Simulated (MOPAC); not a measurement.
## Run report: BN, frequency calculation

System: BN (boron nitride), multiplicity 3.
Method: PM7, unrestricted, dispersion built in (MOPAC 23.2.5).

The geometry was optimised with PM7.

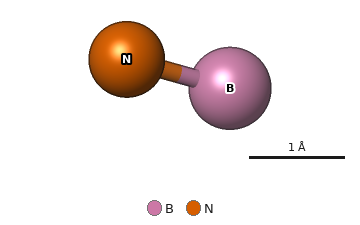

*The structure as given in the input (ball-and-stick view, seen at a tilt).*

Bond lengths as drawn: B–N 1.26 Å.

**The input (mol.mop)**
```
PM7 UHF FORCE THERMO CHARGE=0 TRIPLET AUX(PRECISION=9) THREADS=1
BN frequencies

B -0.000059 1 -0.018484 1 0.007423 1
N 0.011978 1 -0.006558 1 1.270078 1
```

Launched with:
```bash
mopac mol.mop
```

**Output**
```
MOPAC v23.2.5
PM7 CALCULATION RESULTS

 *  PM7        - The PM7 Hamiltonian to be used
 *  TRIPLET    - SPIN STATE DEFINED AS A TRIPLET
 *  UHF        - UNRESTRICTED HARTREE-FOCK CALCULATION
 *
 *
 *
 *                 CHARGE ON SYSTEM = 0
 *
 *
 *
 *  FORCE      - FORCE CALCULATION SPECIFIED
 *  THREADS=1  - MULTI-THREADING NOT USED
 *  AUX        - OUTPUT AUXILIARY INFORMATION
 *  THERMO     - THERMODYNAMIC QUANTITIES TO BE CALCULATED
PM7 UHF FORCE THERMO CHARGE=0 TRIPLET AUX(PRECISION=9) THREADS=1
 BN frequencies

   ATOM   CHEMICAL          X               Y               Z
  NUMBER   SYMBOL      (ANGSTROMS)     (ANGSTROMS)     (ANGSTROMS)

     1       B         -0.00005900  *  -0.01848400  *   0.00742300  *
     2       N          0.01197800  *  -0.00655800  *   1.27007800  *

          CARTESIAN COORDINATES

    NO.       ATOM           X           Y           Z

     1         B         -0.0001     -0.0185      0.0074
     2         N          0.0120     -0.0066      1.2701

           Empirical Formula: N B  =     2 atoms

      MOLECULAR POINT GROUP   :   C*v

 TRIPLET STATE CALCULATION

          UHF CALCULATION, NO. OF ALPHA ELECTRONS =    5
                           NO. OF BETA  ELECTRONS =    3

          HEAT OF FORMATION =     134.113508 KCALS/MOLE

          CARTESIAN COORDINATE DERIVATIVES

   NUMBER  ATOM         X            Y            Z

     1       B      0.023212     0.000000     0.000000
     2       N     -0.023213     0.000000     0.000000

 DIPOLE           X         Y         Z       TOTAL
 POINT-CHG.    -2.259     0.000     0.000     2.259
 HYBRID        -0.152    -0.000     0.000     0.152
 SUM           -2.411    -0.000     0.000     2.411

          GRADIENT NORM =   0.03283

          MOLECULAR WEIGHT =   24.82

          ROTATIONAL CONSTANTS IN CM(-1)

          A =    0.00000000   B =    1.73273200   C =    1.73273200

           PRINCIPAL MOMENTS OF INERTIA IN UNITS OF 10**(-40)*GRAM-CM**2

          A =        0.0000   B =       16.1553   C =       16.1553

          ORIENTATION OF MOLECULE IN FORCE CALCULATION

    NO.       ATOM         X         Y         Z

     1          B      -0.7127    0.0000    0.0000
     2          N       0.5501    0.0000    0.0000

    FIRST DERIVATIVES WILL BE USED IN THE CALCULATION OF SECOND DERIVATIVES

          ESTIMATED TIME TO COMPLETE CALCULATION =        0.09 SECONDS

    FOR POINT-GROUP C*v  THERE ARE  84 UNIQUE SYMMETRY FUNCTIONS.

 STEP:   1 TIME =     0.00 SECS, INTEGRAL =      0.00 TIME LEFT: 172799.99
 STEP:   2 TIME =     0.01 SECS, INTEGRAL =      0.01 TIME LEFT: 172799.98
 STEP:   3 TIME =     0.00 SECS, INTEGRAL =      0.01 TIME LEFT: 172799.98
 STEP:   4 TIME =     0.00 SECS, INTEGRAL =      0.01 TIME LEFT: 172799.98
 STEP:   5 TIME =     0.01 SECS, INTEGRAL =      0.02 TIME LEFT: 172799.98
 STEP:   6 TIME =     0.00 SECS, INTEGRAL =      0.02 TIME LEFT: 172799.98

(To convert to Hartree/Bohr^2, multiply by (10^(-21) x N x a0^2)/(4.184 x 627.51) =  0.0642)

           FORCE MATRIX IN MILLIDYNES/ANGSTROM

                  B  1       N  2
 ------------------------------
     B    1   8.101532
     N    2   8.101227   8.100923

          HEAT OF FORMATION =     134.113508 KCALS/MOLE

          ZERO POINT ENERGY       2.146 KCAL/MOL

           NORMAL COORDINATE ANALYSIS (Total motion = 1 Angstrom)

   Root No.       1

                 1 Sig

                1501.2

           1    0.5644
           2   -0.0000
           3   -0.0000
           4   -0.4356
           5    0.0000
           6    0.0000

           MASS-WEIGHTED COORDINATE ANALYSIS (NORMAL COORDINATES)

   Root No.       1

                 1 Sig

                1501.2

           1    0.7513
           2   -0.0000
           3   -0.0000
           4   -0.6600
           5    0.0000
           6    0.0000

          DESCRIPTION OF VIBRATIONS

 VIBRATION          1    1Sig        ATOM PAIR     ENERGY CONTRIBUTION    RADIAL
 FREQUENCY          1501.21         B 1 -- N 2        +100.0% (100.0%)    100.0%
 TRANSITION DIPOLE   3.1412
 TRAVEL (Ang.)       0.0858
 REDUCED MASS        6.1012
 EFFECTIVE MASS     12.1516
 FORCE CONSTANT      8.1012

      SYMMETRY NUMBER FOR POINT-GROUP C*v =  1

          SYSTEM IS A GROUND STATE

 BN frequencies

          MOLECULE IS LINEAR

          THERE ARE  1 GENUINE VIBRATIONS IN THIS SYSTEM
          THIS THERMODYNAMICS CALCULATION IS LIMITED TO
          MOLECULES WHICH HAVE NO INTERNAL ROTATIONS

                    CALCULATED THERMODYNAMIC PROPERTIES
                                          *
   TEMP. (K)   PARTITION FUNCTION   H.O.F.    ENTHALPY  HEAT CAPACITY ENTROPY
                                   KCAL/MOL   CAL/MOLE    CAL/K/MOL  CAL/K/MOL

 298.00  VIB.     0.1001D+01                     3.0564     0.0744     0.0117
         ROT.     0.1195D+03                   592.1869     1.9872    11.4932
         INT.     0.1196D+03                   595.2433     2.0616    11.5049
         TRA.     0.1195D+27                  1480.4672     4.9680    35.5615
         TOT.                      134.114    2075.7105     7.0296    47.0664

 200.00  VIB.     0.1000D+01                     0.0876     0.0047     0.0005
         ROT.     0.8022D+02                   397.4409     1.9872    10.7007
         INT.     0.8023D+02                   397.5285     1.9919    10.7012
         TRA.     0.6571D+26                   993.6021     4.9680    33.5804
         TOT.                      133.429    1391.1306     6.9599    44.2816

 210.00  VIB.     0.1000D+01                     0.1465     0.0072     0.0008
         ROT.     0.8424D+02                   417.3129     1.9872    10.7977
         INT.     0.8424D+02                   417.4594     1.9944    10.7985
         TRA.     0.7070D+26                  1043.2822     4.9680    33.8228
         TOT.                      133.499    1460.7416     6.9624    44.6213

 220.00  VIB.     0.1000D+01                     0.2338     0.0104     0.0012
         ROT.     0.8825D+02                   437.1849     1.9872    10.8901
         INT.     0.8825D+02                   437.4188     1.9976    10.8913
         TRA.     0.7581D+26                  1092.9623     4.9680    34.0539
         TOT.                      133.568    1530.3811     6.9657    44.9452

 230.00  VIB.     0.1000D+01                     0.3583     0.0146     0.0017
         ROT.     0.9226D+02                   457.0570     1.9872    10.9785
         INT.     0.9227D+02                   457.4153     2.0018    10.9802
         TRA.     0.8104D+26                  1142.6424     4.9680    34.2747
         TOT.                      133.638    1600.0578     6.9698    45.2549

 240.00  VIB.     0.1000D+01                     0.5300     0.0199     0.0025
         ROT.     0.9627D+02                   476.9290     1.9872    11.0631
         INT.     0.9628D+02                   477.4590     2.0071    11.0655
         TRA.     0.8638D+26                  1192.3226     4.9680    34.4862
         TOT.                      133.708    1669.7815     6.9751    45.5517

 250.00  VIB.     0.1000D+01                     0.7596     0.0263     0.0034
         ROT.     0.1003D+03                   496.8011     1.9872    11.1442
         INT.     0.1003D+03                   497.5607     2.0135    11.1476
         TRA.     0.9184D+26                  1242.0027     4.9680    34.6890
         TOT.                      133.777    1739.5634     6.9815    45.8366

 260.00  VIB.     0.1000D+01                     1.0591     0.0338     0.0046
         ROT.     0.1043D+03                   516.6731     1.9872    11.2221
         INT.     0.1043D+03                   517.7323     2.0211    11.2267
         TRA.     0.9740D+26                  1291.6828     4.9680    34.8838
         TOT.                      133.847    1809.4150     6.9891    46.1105

 270.00  VIB.     0.1000D+01                     1.4408     0.0427     0.0060
         ROT.     0.1083D+03                   536.5451     1.9872    11.2971
         INT.     0.1083D+03                   537.9860     2.0299    11.3031
         TRA.     0.1031D+27                  1341.3629     4.9680    35.0713
         TOT.                      133.917    1879.3489     6.9979    46.3744

 280.00  VIB.     0.1000D+01                     1.9175     0.0529     0.0077
         ROT.     0.1123D+03                   556.4172     1.9872    11.3694
         INT.     0.1124D+03                   558.3347     2.0401    11.3771
         TRA.     0.1089D+27                  1391.0430     4.9680    35.2520
         TOT.                      133.987    1949.3777     7.0081    46.6291

 290.00  VIB.     0.1001D+01                     2.5022     0.0643     0.0098
         ROT.     0.1163D+03                   576.2892     1.9872    11.4391
         INT.     0.1164D+03                   578.7915     2.0515    11.4489
         TRA.     0.1147D+27                  1440.7231     4.9680    35.4263
         TOT.                      134.057    2019.5145     7.0195    46.8752

 300.00  VIB.     0.1001D+01                     3.2079     0.0770     0.0122
         ROT.     0.1203D+03                   596.1613     1.9872    11.5065
         INT.     0.1204D+03                   599.3692     2.0642    11.5187
         TRA.     0.1207D+27                  1490.4032     4.9680    35.5948
         TOT.                      134.128    2089.7723     7.0323    47.1134

 310.00  VIB.     0.1001D+01                     4.0473     0.0911     0.0149
         ROT.     0.1243D+03                   616.0333     1.9872    11.5716
         INT.     0.1245D+03                   620.0806     2.0783    11.5866
         TRA.     0.1268D+27                  1540.0833     4.9680    35.7577
         TOT.                      134.198    2160.1639     7.0463    47.3442

 320.00  VIB.     0.1001D+01                     5.0330     0.1063     0.0181
         ROT.     0.1284D+03                   635.9054     1.9872    11.6347
         INT.     0.1285D+03                   640.9383     2.0935    11.6528
         TRA.     0.1330D+27                  1589.7634     4.9680    35.9154
         TOT.                      134.268    2230.7018     7.0615    47.5682

 330.00  VIB.     0.1001D+01                     6.1769     0.1227     0.0216
         ROT.     0.1324D+03                   655.7774     1.9872    11.6959
         INT.     0.1326D+03                   661.9543     2.1099    11.7175
         TRA.     0.1393D+27                  1639.4435     4.9680    36.0683
         TOT.                      134.339    2301.3978     7.0779    47.7857

 340.00  VIB.     0.1002D+01                     7.4904     0.1402     0.0255
         ROT.     0.1364D+03                   675.6494     1.9872    11.7552
         INT.     0.1366D+03                   683.1399     2.1274    11.7807
         TRA.     0.1457D+27                  1689.1236     4.9680    36.2166
         TOT.                      134.410    2372.2635     7.0954    47.9973

 350.00  VIB.     0.1002D+01                     8.9843     0.1587     0.0298
         ROT.     0.1404D+03                   695.5215     1.9872    11.8128
         INT.     0.1407D+03                   704.5058     2.1459    11.8426
         TRA.     0.1521D+27                  1738.8037     4.9680    36.3606
         TOT.                      134.481    2443.3095     7.1140    48.2032

 360.00  VIB.     0.1002D+01                    10.6685     0.1782     0.0346
         ROT.     0.1444D+03                   715.3935     1.9872    11.8688
         INT.     0.1448D+03                   726.0620     2.1654    11.9034
         TRA.     0.1587D+27                  1788.4838     4.9680    36.5005
         TOT.                      134.552    2514.5458     7.1335    48.4039

 370.00  VIB.     0.1003D+01                    12.5521     0.1986     0.0397
         ROT.     0.1484D+03                   735.2656     1.9872    11.9232
         INT.     0.1488D+03                   747.8176     2.1858    11.9630
         TRA.     0.1654D+27                  1838.1639     4.9680    36.6367
         TOT.                      134.624    2585.9816     7.1538    48.5996

 380.00  VIB.     0.1003D+01                    14.6434     0.2198     0.0453
         ROT.     0.1524D+03                   755.1376     1.9872    11.9762
         INT.     0.1529D+03                   769.7810     2.2070    12.0215
         TRA.     0.1721D+27                  1887.8440     4.9680    36.7692
         TOT.                      134.695    2657.6251     7.1750    48.7907

 390.00  VIB.     0.1004D+01                    16.9500     0.2417     0.0513
         ROT.     0.1564D+03                   775.0097     1.9872    12.0279
         INT.     0.1571D+03                   791.9597     2.2289    12.0792
         TRA.     0.1789D+27                  1937.5242     4.9680    36.8982
         TOT.                      134.767    2729.4838     7.1969    48.9774

 400.00  VIB.     0.1005D+01                    19.4785     0.2641     0.0577
         ROT.     0.1604D+03                   794.8817     1.9872    12.0782
         INT.     0.1612D+03                   814.3602     2.2513    12.1359
         TRA.     0.1859D+27                  1987.2043     4.9680    37.0240
         TOT.                      134.839    2801.5645     7.2194    49.1598

   *: NOTE: HEATS OF FORMATION ARE RELATIVE TO THE
            ELEMENTS IN THEIR STANDARD STATE AT 298K
              (=  Standard Enthalpy of Formation).

            Hvib:  Zero-point energy is not included.
                   frequencies of less than zero cm-1 are not included.
            Hrot = (3/2)RT
            Htra = (3/2)RT + pV = (5/2)RT

            Heat capacity is Cp, not Cv

           FORCE CONSTANT IN CARTESIAN COORDINATES (Millidynes/A)

    ATOM   CHEMICAL       X               Y               Z
   NUMBER   SYMBOL  FORCE CONSTANT  FORCE CONSTANT  FORCE CONSTANT

      1       B        8.101224        0.004818        0.004818
      2       N        8.101224        0.004818        0.004818

 *                    *
 * JOB ENDED NORMALLY *
 *                    *

 TOTAL JOB TIME:             0.02 SECONDS

 == MOPAC DONE ==
```

**Results in brief**

| quantity | value |
| --- | --- |
| outcome | converged |
| heat of formation | 134.11 kcal/mol |
| basis functions | 8 |
| zero-point energy | 0.003420 hartree |
| wavenumbers, lowest and highest | 1501 cm⁻¹ |
| hardware | 1 thread of Arm Neoverse N1, 98 GiB of memory available, shared host |
| peak memory | 0.071 GiB |

MOPAC's energies along a path are heats of formation.
